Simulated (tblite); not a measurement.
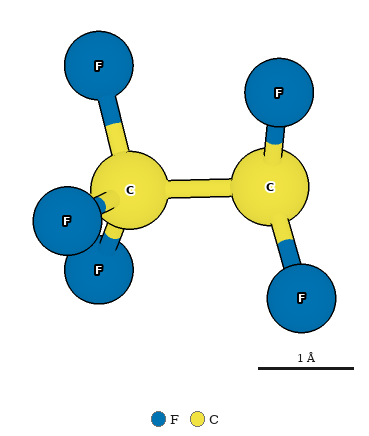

Fig. 1: The starting structure (ball-and-stick view, seen at a tilt).

**C2F5: geometry relaxation (part 1 of 2)**

- system: C2F5, multiplicity 2, SMILES F[C](F)C(F)(F)F
- method: GFN2-xTB geometry optimisation, gas phase (tblite 0.8.0)

It belongs to a series of runs on one base structure; here: X = H replaced by CF3.

## Input file
```
{"job": {"kind": "relax", "xc": "GFN2-xTB", "basis": "xTB"}, "charge": 0, "multiplicity": 2}
F      1.204200     1.267600     0.147600
C      0.749400     0.167600    -0.595000
F      1.647700    -0.855300    -0.194200
C     -0.611900    -0.128600    -0.007200
F     -0.393300    -0.407800     1.351500
F     -1.302900    -1.116300    -0.658800
F     -1.289800     1.077600    -0.070800
```

The first line tells a small driver script what to run in tblite; the rest is the geometry in Å.

Launch command:
```bash
OMP_NUM_THREADS=1 python <driver script> task.json out
```

## The program's output
```
step      E/eV     max force
  0    -757.05206    4.504
  1    -757.52546    1.429
  2    -757.63028    1.014
  3    -757.67706    0.805
  4    -757.72433    0.722
  5    -757.75539    0.635
  6    -757.78754    0.548
  7    -757.81000    0.445
  8    -757.83052    0.517
  9    -757.84205    0.355
 10    -757.84759    0.169
 11    -757.84991    0.164
 12    -757.85203    0.179
 13    -757.85374    0.138
 14    -757.85432    0.051
 15    -757.85441    0.022
 16    -757.85444    0.020
 17    -757.85448    0.023
 18    -757.85452    0.021
 19    -757.85454    0.016
 20    -757.85456    0.014
 21    -757.85459    0.021
 22    -757.85463    0.029
 23    -757.85467    0.023
 24    -757.85469    0.010
 25    -757.85471    0.011
 26    -757.85472    0.013
 27    -757.85474    0.016
 28    -757.85476    0.016
 29    -757.85479    0.025
 30    -757.85485    0.033
 31    -757.85494    0.040
 32    -757.85511    0.056
 33    -757.85532    0.054
 34    -757.85551    0.046
 35    -757.85563    0.035
 36    -757.85570    0.027
 37    -757.85574    0.024
 38    -757.85576    0.009
```

## Trajectory as extended XYZ (Å, eV, eV/Å), 39 frames, from step=0 to step=38
```
7
Properties=species:S:1:pos:R:3:forces:R:3 step=0 energy=-757.05206
F     1.2042    1.2676    0.1476   -0.5160  -1.3750  -1.8330
C     0.7494    0.1676   -0.5950    2.8130  -0.4370   3.4900
F     1.6477   -0.8553   -0.1942   -1.4990   1.6650  -1.4010
C    -0.6119   -0.1286   -0.0072   -0.9490   0.5440   0.1700
F    -0.3933   -0.4078    1.3515   -0.9780   0.0330  -2.1030
F    -1.3029   -1.1163   -0.6588    0.8610   1.5620   1.4660
F    -1.2898    1.0776   -0.0708    0.2680  -1.9920   0.2110
7
Properties=species:S:1:pos:R:3:forces:R:3 step=1 energy=-757.52546
F     1.1968    1.2479    0.1214    0.2710   0.1260  -0.6440
C     0.7896    0.1614   -0.5452    0.2970  -0.3730   1.3470
F     1.6263   -0.8315   -0.2143   -0.0840   0.1830  -0.6320
C    -0.6255   -0.1208   -0.0048    0.3740   0.4160   0.0060
F    -0.4073   -0.4074    1.3215   -0.9320  -0.1690  -1.0040
F    -1.2906   -1.0940   -0.6379    0.3140   0.7570   0.8330
F    -1.2860    1.0492   -0.0678   -0.2400  -0.9400   0.0950
7
Properties=species:S:1:pos:R:3:forces:R:3 step=2 energy=-757.63028
F     1.2016    1.2482    0.1049    0.5900   0.7480  -0.1070
C     0.8005    0.1529   -0.5112   -0.6130   0.0730   0.0350
F     1.6220   -0.8248   -0.2298    0.7030  -0.7060  -0.1900
C    -0.6193   -0.1113   -0.0044    0.5890   0.1440  -0.0330
F    -0.4283   -0.4108    1.2970   -0.7470  -0.3260   0.0540
F    -1.2826   -1.0756   -0.6181   -0.0040   0.1120   0.2590
F    -1.2905    1.0263   -0.0655   -0.5180  -0.0460  -0.0170
7
Properties=species:S:1:pos:R:3:forces:R:3 step=3 energy=-757.67706
F     1.2117    1.2587    0.0970    0.5080   0.4780  -0.1700
C     0.7967    0.1517   -0.4985   -0.0290   0.1070  -0.0680
F     1.6306   -0.8328   -0.2382    0.4180  -0.3670  -0.2040
C    -0.6096   -0.1061   -0.0046    0.1830   0.0470   0.0680
F    -0.4466   -0.4169    1.2897   -0.5940  -0.3290   0.4320
F    -1.2798   -1.0676   -0.6075   -0.0370  -0.1030  -0.0040
F    -1.2997    1.0178   -0.0650   -0.4490   0.1680  -0.0540
7
Properties=species:S:1:pos:R:3:forces:R:3 step=4 energy=-757.72433
F     1.2333    1.2777    0.0813    0.3720   0.0300  -0.2720
C     0.7994    0.1517   -0.4812    0.4770   0.1710  -0.0600
F     1.6455   -0.8450   -0.2545    0.0530   0.0970  -0.1930
C    -0.5981   -0.0988   -0.0024   -0.4000  -0.0440   0.2980
F    -0.4810   -0.4311    1.2904   -0.3760  -0.2010   0.5830
F    -1.2764   -1.0600   -0.5952    0.0290  -0.2470  -0.2910
F    -1.3193    1.0103   -0.0655   -0.1560   0.1940  -0.0640
7
Properties=species:S:1:pos:R:3:forces:R:3 step=5 energy=-757.75539
F     1.2556    1.2919    0.0651    0.2940  -0.2050  -0.2870
C     0.8082    0.1546   -0.4689    0.3880   0.1130   0.0250
F     1.6574   -0.8522   -0.2697   -0.1370   0.3560  -0.1540
C    -0.5965   -0.0939    0.0048   -0.4960  -0.1190   0.3790
F    -0.5130   -0.4444    1.2992   -0.2360  -0.0450   0.4680
F    -1.2729   -1.0579   -0.5908    0.1250  -0.2370  -0.3980
F    -1.3355    1.0069   -0.0669    0.0620   0.1360  -0.0320
7
Properties=species:S:1:pos:R:3:forces:R:3 step=6 energy=-757.78754
F     1.2877    1.3055    0.0417    0.1990  -0.3500  -0.2500
C     0.8200    0.1596   -0.4543   -0.0150   0.0110   0.1400
F     1.6700   -0.8550   -0.2895   -0.2380   0.4850  -0.0900
C    -0.6014   -0.0908    0.0201   -0.3390  -0.1690   0.3160
F    -0.5545   -0.4599    1.3165   -0.1200   0.1290   0.2130
F    -1.2659   -1.0594   -0.5930    0.2570  -0.1160  -0.3680
F    -1.3526    1.0049   -0.0686    0.2560   0.0100   0.0390
7
Properties=species:S:1:pos:R:3:forces:R:3 step=7 energy=-757.81000
F     1.3146    1.3101    0.0216    0.1120  -0.3170  -0.1820
C     0.8245    0.1633   -0.4426   -0.3380  -0.0480   0.1770
F     1.6761   -0.8499   -0.3045   -0.2090   0.3910  -0.0430
C    -0.6088   -0.0918    0.0360   -0.0920  -0.1420   0.1640
F    -0.5862   -0.4684    1.3326   -0.0860   0.1920   0.0260
F    -1.2564   -1.0625   -0.6011    0.3170  -0.0020  -0.2390
F    -1.3604    1.0040   -0.0691    0.2950  -0.0740   0.0970
7
Properties=species:S:1:pos:R:3:forces:R:3 step=8 energy=-757.83052
F     1.3426    1.3089   -0.0008   -0.0050  -0.1730  -0.0920
C     0.8210    0.1663   -0.4291   -0.4890  -0.0630   0.1540
F     1.6785   -0.8384   -0.3193   -0.1230   0.1440  -0.0170
C    -0.6171   -0.0955    0.0538    0.1680  -0.0560  -0.0200
F    -0.6183   -0.4730    1.3495   -0.0820   0.1720  -0.0960
F    -1.2410   -1.0659   -0.6138    0.3100   0.0740  -0.0650
F    -1.3624    1.0024   -0.0674    0.2210  -0.0980   0.1360
7
Properties=species:S:1:pos:R:3:forces:R:3 step=9 energy=-757.84205
F     1.3584    1.3046   -0.0157   -0.0960  -0.0240  -0.0330
C     0.8114    0.1672   -0.4187   -0.3400  -0.0470   0.0890
F     1.6771   -0.8286   -0.3284   -0.0710  -0.0640  -0.0200
C    -0.6198   -0.0988    0.0641    0.2430   0.0210  -0.0900
F    -0.6382   -0.4725    1.3585   -0.0810   0.0990  -0.0880
F    -1.2263   -1.0671   -0.6229    0.2440   0.0550   0.0180
F    -1.3593    1.0002   -0.0640    0.1010  -0.0400   0.1240
7
Properties=species:S:1:pos:R:3:forces:R:3 step=10 energy=-757.84759
F     1.3632    1.3011   -0.0235   -0.1340   0.0650  -0.0060
C     0.8024    0.1666   -0.4119   -0.0650  -0.0240   0.0130
F     1.6739   -0.8244   -0.3330   -0.0630  -0.1540  -0.0320
C    -0.6174   -0.1000    0.0673    0.1430   0.0550  -0.0510
F    -0.6485   -0.4702    1.3612   -0.0660   0.0290  -0.0210
F    -1.2147   -1.0669   -0.6272    0.1680  -0.0040   0.0140
F    -1.3556    0.9986   -0.0600    0.0160   0.0320   0.0830
7
Properties=species:S:1:pos:R:3:forces:R:3 step=11 energy=-757.84991
F     1.3617    1.3008   -0.0263   -0.1210   0.0800  -0.0020
C     0.7985    0.1658   -0.4089    0.0960  -0.0050  -0.0280
F     1.6711   -0.8254   -0.3353   -0.0660  -0.1460  -0.0340
C    -0.6141   -0.0993    0.0674    0.0200   0.0480   0.0060
F    -0.6529   -0.4687    1.3611   -0.0440  -0.0010   0.0240
F    -1.2074   -1.0666   -0.6281    0.1220  -0.0370  -0.0130
F    -1.3537    0.9983   -0.0570   -0.0060   0.0610   0.0460
7
Properties=species:S:1:pos:R:3:forces:R:3 step=12 energy=-757.85203
F     1.3585    1.3023   -0.0291   -0.0790   0.0640  -0.0010
C     0.7971    0.1649   -0.4065    0.1730   0.0120  -0.0450
F     1.6676   -0.8293   -0.3382   -0.0630  -0.0970  -0.0280
C    -0.6109   -0.0977    0.0678   -0.0790   0.0240   0.0530
F    -0.6582   -0.4676    1.3615   -0.0140  -0.0170   0.0470
F    -1.1985   -1.0669   -0.6291    0.0740  -0.0470  -0.0340
F    -1.3523    0.9991   -0.0535   -0.0100   0.0620   0.0070
7
Properties=species:S:1:pos:R:3:forces:R:3 step=13 energy=-757.85374
F     1.3553    1.3053   -0.0323   -0.0220   0.0300   0.0000
C     0.7981    0.1645   -0.4048    0.1340   0.0190  -0.0290
F     1.6636   -0.8348   -0.3418   -0.0480  -0.0320  -0.0140
C    -0.6091   -0.0958    0.0696   -0.0990  -0.0020   0.0610
F    -0.6646   -0.4671    1.3631    0.0140  -0.0200   0.0400
F    -1.1885   -1.0680   -0.6308    0.0260  -0.0290  -0.0320
F    -1.3516    1.0008   -0.0501   -0.0050   0.0350  -0.0240
7
Properties=species:S:1:pos:R:3:forces:R:3 step=14 energy=-757.85432
F     1.3544    1.3074   -0.0341    0.0090   0.0070   0.0020
C     0.7999    0.1647   -0.4043    0.0380   0.0150  -0.0020
F     1.6615   -0.8377   -0.3439   -0.0300  -0.0030  -0.0050
C    -0.6096   -0.0951    0.0716   -0.0410  -0.0060   0.0290
F    -0.6679   -0.4674    1.3648    0.0210  -0.0130   0.0160
F    -1.1834   -1.0690   -0.6322    0.0050  -0.0060  -0.0120
F    -1.3516    1.0020   -0.0490   -0.0020   0.0050  -0.0280
7
Properties=species:S:1:pos:R:3:forces:R:3 step=15 energy=-757.85441
F     1.3548    1.3079   -0.0343    0.0120   0.0030   0.0030
C     0.8005    0.1650   -0.4043   -0.0040   0.0100   0.0080
F     1.6610   -0.8382   -0.3443   -0.0220  -0.0020  -0.0020
C    -0.6103   -0.0952    0.0724   -0.0040  -0.0010   0.0070
F    -0.6682   -0.4677    1.3654    0.0160  -0.0070   0.0040
F    -1.1828   -1.0693   -0.6326    0.0040   0.0020   0.0000
F    -1.3517    1.0023   -0.0494   -0.0030  -0.0050  -0.0200
7
Properties=species:S:1:pos:R:3:forces:R:3 step=16 energy=-757.85444
F     1.3552    1.3080   -0.0343    0.0110   0.0010   0.0040
C     0.8006    0.1653   -0.4042   -0.0150   0.0080   0.0100
F     1.6605   -0.8382   -0.3444   -0.0170  -0.0030  -0.0020
C    -0.6106   -0.0952    0.0728    0.0100   0.0030  -0.0030
F    -0.6679   -0.4680    1.3657    0.0110  -0.0040  -0.0010
F    -1.1827   -1.0693   -0.6328    0.0050   0.0030   0.0040
F    -1.3518    1.0023   -0.0500   -0.0050  -0.0080  -0.0130
7
Properties=species:S:1:pos:R:3:forces:R:3 step=17 energy=-757.85448
F     1.3559    1.3082   -0.0341    0.0090  -0.0010   0.0050
C     0.8005    0.1659   -0.4038   -0.0190   0.0040   0.0070
F     1.6594   -0.8385   -0.3445   -0.0100  -0.0050  -0.0020
C    -0.6108   -0.0952    0.0732    0.0190   0.0070  -0.0110
F    -0.6672   -0.4683    1.3660    0.0040   0.0020  -0.0060
F    -1.1824   -1.0693   -0.6328    0.0050   0.0010   0.0080
F    -1.3521    1.0021   -0.0509   -0.0090  -0.0080  -0.0020
7
Properties=species:S:1:pos:R:3:forces:R:3 step=18 energy=-757.85452
F     1.3566    1.3084   -0.0340    0.0080  -0.0040   0.0060
C     0.8002    0.1665   -0.4033   -0.0120   0.0020   0.0010
F     1.6580   -0.8388   -0.3448   -0.0040  -0.0040  -0.0020
C    -0.6107   -0.0950    0.0733    0.0150   0.0070  -0.0130
F    -0.6666   -0.4686    1.3661   -0.0010   0.0080  -0.0070
F    -1.1818   -1.0693   -0.6327    0.0060  -0.0030   0.0070
F    -1.3525    1.0017   -0.0518   -0.0110  -0.0060   0.0070
7
Properties=species:S:1:pos:R:3:forces:R:3 step=19 energy=-757.85454
F     1.3571    1.3085   -0.0338    0.0080  -0.0050   0.0070
C     0.7999    0.1669   -0.4028   -0.0010   0.0020  -0.0050
F     1.6569   -0.8392   -0.3451    0.0000  -0.0020  -0.0020
C    -0.6104   -0.0947    0.0733    0.0030   0.0040  -0.0080
F    -0.6662   -0.4687    1.3661   -0.0030   0.0110  -0.0050
F    -1.1811   -1.0693   -0.6326    0.0050  -0.0070   0.0040
F    -1.3529    1.0014   -0.0522   -0.0120  -0.0030   0.0100
7
Properties=species:S:1:pos:R:3:forces:R:3 step=20 energy=-757.85456
F     1.3576    1.3085   -0.0335    0.0080  -0.0060   0.0070
C     0.7997    0.1672   -0.4026    0.0080   0.0020  -0.0100
F     1.6560   -0.8396   -0.3454    0.0010   0.0000  -0.0020
C    -0.6101   -0.0944    0.0731   -0.0080   0.0010  -0.0020
F    -0.6660   -0.4685    1.3660   -0.0030   0.0110  -0.0020
F    -1.1804   -1.0695   -0.6324    0.0050  -0.0080   0.0000
F    -1.3535    1.0011   -0.0523   -0.0110  -0.0010   0.0090
7
Properties=species:S:1:pos:R:3:forces:R:3 step=21 energy=-757.85459
F     1.3586    1.3083   -0.0329    0.0070  -0.0060   0.0080
C     0.7996    0.1678   -0.4025    0.0160   0.0010  -0.0140
F     1.6548   -0.8400   -0.3458    0.0030   0.0020  -0.0030
C    -0.6099   -0.0940    0.0728   -0.0190  -0.0020   0.0060
F    -0.6658   -0.4680    1.3657   -0.0010   0.0110   0.0030
F    -1.1794   -1.0699   -0.6321    0.0040  -0.0080  -0.0040
F    -1.3546    1.0006   -0.0523   -0.0090   0.0020   0.0050
```

The GFN2-xTB geometry optimisation behind this (7 atoms in its input) took 0.09 s of wall time on one thread of Arm Neoverse V2, with a peak memory of 0.18 GiB. The host was shared with other jobs.
